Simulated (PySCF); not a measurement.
CHN: geometry relaxation

- system: CHN (hydrogen isocyanide)
- method: HF/3-21G, RHF (PySCF 2.14.0)

The geometry comes from this level: GFN2-xTB symmetrised.

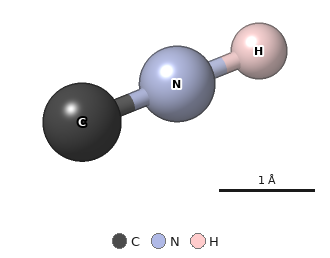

*The starting structure (ball-and-stick view, seen at an oblique angle).*

Bond lengths as drawn: C–N 1.16 Å and H–N 1.00 Å.

### Input (job.py)
```python
from pyscf import gto, symm
from pyscf.hessian import thermo
from pyscf.geomopt.geometric_solver import kernel as optimise

system = gto.M(
    atom='start.xyz',
    basis='3-21g',
    charge=0,
    spin=0,
    verbose=3,
    max_memory=1860,
)

myscf = system.RHF()
myscf.conv_tol = 1e-10
converged, mol_eq = optimise(myscf, maxsteps=80)
print('converged:', converged)
print(mol_eq.tostring())

myscf.reset(mol_eq)
system = mol_eq
myscf.kernel()
e_final = myscf.e_tot
print('E(%s) = %.9f' % ('HF', e_final))
hess = myscf.Hessian().kernel()
modes = thermo.harmonic_analysis(system, hess)
thermo.dump_normal_mode(system, modes)
symm.geom.TOLERANCE = 1e-3  # for the symmetry number
th = thermo.thermo(myscf, modes['freq_au'], 298.15, 101325)
thermo.dump_thermo(system, th)
```

### File start.xyz
```
3
CHN
C      0.000000     0.000000    -1.104905
N      0.000000     0.000000     0.053454
H      0.000000     0.000000     1.051451
```

Machine: 1 thread of Arm Neoverse V1, 24 GiB of memory available, shared host.

Run as:
```bash
OMP_NUM_THREADS=1 python job.py
```

### The program's output
```
#|     Arguments passed to driver run_optimizer():      |#
customengine              <pyscf.geomopt.geometric_solver.PySCFEngine object>
maxiter                   80
----------------------------------------------------------
Custom engine selected.
Bonds will be generated from interatomic distances less than 1.20 times sum of covalent radii
9 internal coordinates being used (instead of 9 Cartesians)
Internal coordinate system (atoms numbered from 1):
Distance 1-2
Distance 2-3
LinearAngleX 1-2-3
LinearAngleY 1-2-3
Translation-X 1-3
Translation-Y 1-3
Translation-Z 1-3
Rotation-A 1-3
Rotation-B 1-3
Rotation-C 1-3
<class 'geometric.internal.Distance'> : 2
<class 'geometric.internal.LinearAngle'> : 2
<class 'geometric.internal.TranslationX'> : 1
<class 'geometric.internal.TranslationY'> : 1
<class 'geometric.internal.TranslationZ'> : 1
<class 'geometric.internal.RotationA'> : 1
<class 'geometric.internal.RotationB'> : 1
<class 'geometric.internal.RotationC'> : 1
> ===== Optimization Info: ====
> Job type: Energy minimization
> Maximum number of optimization cycles: 80
> Initial / maximum trust radius (Angstrom): 0.100 / 0.300
> Convergence Criteria:
> Will converge when all 5 criteria are reached:
>  |Delta-E| < 1.00e-06
>  RMS-Grad  < 3.00e-04
>  Max-Grad  < 4.50e-04
>  RMS-Disp  < 1.20e-03
>  Max-Disp  < 1.80e-03
> === End Optimization Info ===

Geometry optimization cycle 1
Cartesian coordinates (Angstrom)
 Atom        New coordinates             dX        dY        dZ
   C   0.000000   0.000000  -1.104905    0.000000  0.000000  0.000000
   N   0.000000   0.000000   0.053454    0.000000  0.000000  0.000000
   H   0.000000   0.000000   1.051451    0.000000  0.000000  0.000000

WARN: Mole.unit (angstrom) is changed to Bohr

converged SCF energy = -92.3394938137628
--------------- RHF_Scanner gradients ---------------
         x                y                z
0 C    -0.0000000000     0.0000000000     0.0038181923
1 N     0.0000000000     0.0000000000    -0.0188917898
2 H     0.0000000000    -0.0000000000     0.0150735975
----------------------------------------------
cycle 1: E = -92.3394938138  dE = -92.3395  norm(grad) = 0.0244682
Step    0 : Gradient = 1.413e-02/1.889e-02 (rms/max) Energy = -92.3394938138
Hessian Eigenvalues: 5.00000e-02 5.00000e-02 5.00000e-02 ... 1.60000e-01 4.80422e-01 1.28874e+00

Geometry optimization cycle 2
Cartesian coordinates (Angstrom)
 Atom        New coordinates             dX        dY        dZ
   C   0.000000  -0.000000  -1.100416    0.000000 -0.000000  0.004489
   N  -0.000000  -0.000000   0.059511   -0.000000 -0.000000  0.006057
   H  -0.000000   0.000000   1.040905   -0.000000  0.000000 -0.010546
converged SCF energy = -92.3397102294987
--------------- RHF_Scanner gradients ---------------
         x                y                z
0 C    -0.0000000000     0.0000000000    -0.0006751112
1 N     0.0000000000    -0.0000000000     0.0025490547
2 H    -0.0000000000     0.0000000000    -0.0018739435
----------------------------------------------
cycle 2: E = -92.3397102295  dE = -0.000216416  norm(grad) = 0.00323498
Step    1 : Displace = 7.485e-03/1.055e-02 (rms/max) Trust = 1.000e-01 (=) Grad = 1.868e-03/2.549e-03 (rms/max) E (change) = -92.3397102295 (-2.164e-04) Quality = 0.894
Hessian Eigenvalues: 5.00000e-02 5.00000e-02 5.00000e-02 ... 1.60000e-01 5.37604e-01 1.29625e+00

Geometry optimization cycle 3
Cartesian coordinates (Angstrom)
 Atom        New coordinates             dX        dY        dZ
   C   0.000000  -0.000000  -1.100863   -0.000000 -0.000000 -0.000447
   N  -0.000000  -0.000000   0.058818   -0.000000  0.000000 -0.000693
   H  -0.000000   0.000000   1.042045    0.000000  0.000000  0.001140
converged SCF energy = -92.3397134713941
--------------- RHF_Scanner gradients ---------------
         x                y                z
0 C     0.0000000000    -0.0000000000     0.0000014558
1 N    -0.0000000000    -0.0000000000    -0.0000903390
2 H     0.0000000000     0.0000000000     0.0000888832
----------------------------------------------
cycle 3: E = -92.3397134714  dE = -3.2419e-06  norm(grad) = 0.000126742
Step    2 : Displace = 8.123e-04/1.140e-03 (rms/max) Trust = 1.414e-01 (+) Grad = 7.317e-05/9.034e-05 (rms/max) E (change) = -92.3397134714 (-3.242e-06) Quality = 0.953
Hessian Eigenvalues: 5.00000e-02 5.00000e-02 5.00000e-02 ... 1.60000e-01 5.63092e-01 1.29369e+00

Geometry optimization cycle 4
Cartesian coordinates (Angstrom)
 Atom        New coordinates             dX        dY        dZ
   C  -0.000000  -0.000000  -1.100834   -0.000000  0.000000  0.000028
   N   0.000000  -0.000000   0.058846    0.000000 -0.000000  0.000028
   H   0.000000   0.000000   1.041989    0.000000 -0.000000 -0.000056
converged SCF energy = -92.3397134784416
--------------- RHF_Scanner gradients ---------------
         x                y                z
0 C    -0.0000000000    -0.0000000000     0.0000004679
1 N     0.0000000000    -0.0000000000    -0.0000009085
2 H    -0.0000000000     0.0000000000     0.0000004406
----------------------------------------------
cycle 4: E = -92.3397134784  dE = -7.04756e-09  norm(grad) = 1.11283e-06
```

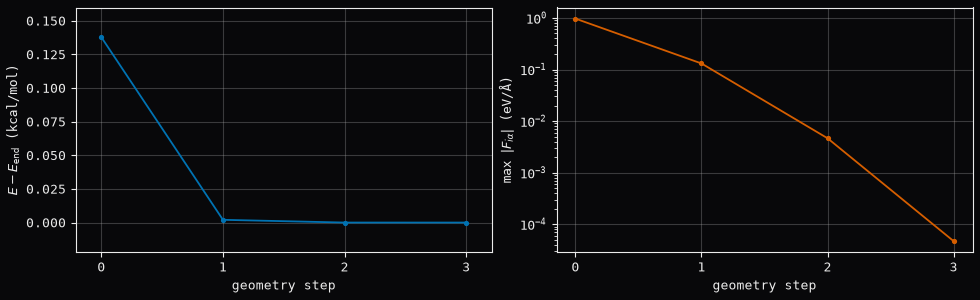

*Progress of the relaxation, step by step (steps are counted from 0).*

The atom that moves furthest after the best rigid fit is H3 (0.009 Å). By element the largest moves are H 0.009 Å, N 0.005 Å, C 0.004 Å. Among the contacts that change: N2–H3 0.998 → 0.983 Å. Over 3 geometry steps the energy falls by 0.14 kcal/mol. Largest force component: 0.97 eV/Å at the start, under 0.0001 eV/Å at the end. (Atoms are counted from 1 in the order of the input.)

```
Step    3 : Displace = 3.954e-05/5.591e-05 (rms/max) Trust = 2.000e-01 (+) Grad = 6.425e-07/9.085e-07 (rms/max) E (change) = -92.3397134784 (-7.048e-09) Quality = 1.006
Hessian Eigenvalues: 5.00000e-02 5.00000e-02 5.00000e-02 ... 1.60000e-01 5.63092e-01 1.29369e+00
Converged! =D

converged: True
C          -0.00000000       -0.00000000       -1.10083429
N           0.00000000       -0.00000000        0.05884551
H           0.00000000        0.00000000        1.04198878
converged SCF energy = -92.3397134784415
E(HF) = -92.339713478
Mode                                 0                   1                   2
Irrep
Freq [cm^-1]                      717.7303            717.7303           2257.3711
Reduced mass [au]                   1.2872              1.2872              6.8680
Force const [Dyne/A]                0.3907              0.3907             20.6199
Char temp [K]                    1032.6541           1032.6541           3247.8544
Normal mode                   x     y     z       x     y     z       x     y     z
       0   C                -0.06 -0.02  0.00    0.02 -0.06 -0.00   -0.00 -0.00 -0.21
       1   N                 0.11  0.03 -0.00   -0.03  0.11  0.00    0.00  0.00  0.16
       2   H                -0.83 -0.26  0.00    0.26 -0.83 -0.00    0.00 -0.00  0.27
Mode                                 3
Irrep
Freq [cm^-1]                     4015.3893
Reduced mass [au]                   1.1235
Force const [Dyne/A]               10.6724
Char temp [K]                    5777.2513
Normal mode                   x     y     z
       0   C                -0.00  0.00 -0.02
       1   N                 0.00  0.00  0.09
       2   H                -0.00  0.00 -0.94
temperature 298.1500 [K]
pressure 101325.00 [Pa]
Rotational constants [GHz] inf 46.22197 46.22197
Symmetry number 1
Zero-point energy (ZPE) 0.01756 [Eh]   46105.401 [J/mol]
                           tot       elec      trans        rot        vib
Entropy [J/mol/K]       201.318      0.000    149.862     49.062      2.393
Cv [J/mol/K]             27.463      0.000     12.472      8.314      6.676
Cp [J/mol/K]             35.777      0.000     20.786      8.314      6.676
Internal energy [J/mol]                      3718.434   2478.956  46661.093
Internal energy [Eh]   -92.31958  -92.33971
Enthalpy [J/mol]                             6197.391   2478.956  46661.093
Enthalpy [Eh]          -92.31864
Gibbs free energy [J/mol]                  -38484.108 -12149.000  45947.596
Gibbs free energy [Eh] -92.34150
```

### Trajectory as extended XYZ (Å, eV, eV/Å), 4 frames, from step=0 to step=3
```
3
Properties=species:S:1:pos:R:3:forces:R:3 step=0 energy=-2512.68563
C     0.0000    0.0000   -1.1049    0.0000   0.0000  -0.1963
N     0.0000    0.0000    0.0535    0.0000   0.0000   0.9715
H     0.0000    0.0000    1.0515    0.0000   0.0000  -0.7751
3
Properties=species:S:1:pos:R:3:forces:R:3 step=1 energy=-2512.69152
C     0.0000    0.0000   -1.1004    0.0000   0.0000   0.0347
N     0.0000    0.0000    0.0595    0.0000   0.0000  -0.1311
H     0.0000    0.0000    1.0409    0.0000   0.0000   0.0964
3
Properties=species:S:1:pos:R:3:forces:R:3 step=2 energy=-2512.69161
C     0.0000    0.0000   -1.1009    0.0000   0.0000  -0.0001
N     0.0000    0.0000    0.0588    0.0000   0.0000   0.0046
H     0.0000    0.0000    1.0420    0.0000   0.0000  -0.0046
3
Properties=species:S:1:pos:R:3:forces:R:3 step=3 energy=-2512.69161
C     0.0000    0.0000   -1.1008    0.0000   0.0000   0.0000
N     0.0000    0.0000    0.0588    0.0000   0.0000   0.0000
H     0.0000    0.0000    1.0420    0.0000   0.0000   0.0000
```

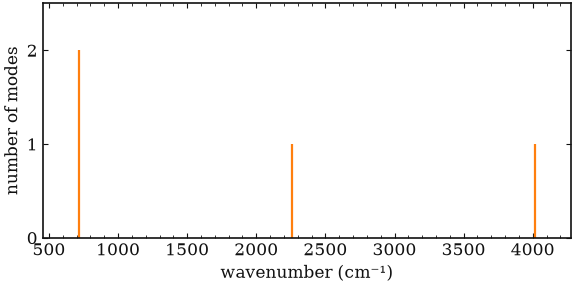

*Harmonic vibrational wavenumbers from the force constants; neighbouring modes closer than 15 cm⁻¹ are counted in one stick.*

4 modes from 718 to 4015 cm⁻¹, none imaginary.

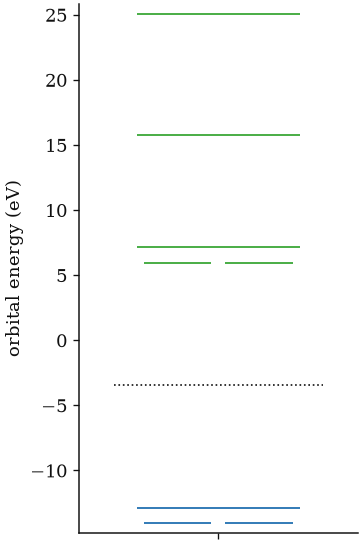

*Orbital energies near the frontier; the dotted line parts filled from empty levels, and levels within 0.02 eV of each other stand side by side.*

Highest filled −12.86 eV, lowest empty 5.91 eV, 18.77 eV apart.

### Summary

| quantity | value |
| --- | --- |
| outcome | converged |
| total energy | −92.339713 hartree |
| basis functions | 20 |
| HOMO | −12.86 eV |
| LUMO | 5.91 eV |
| zero-point energy | 0.017561 hartree |
| dipole moment | 2.81 D |
| wavenumbers, lowest and highest | 718 and 4015 cm⁻¹ |
| wall time | 1.3 s |
| peak memory | 0.13 GiB |
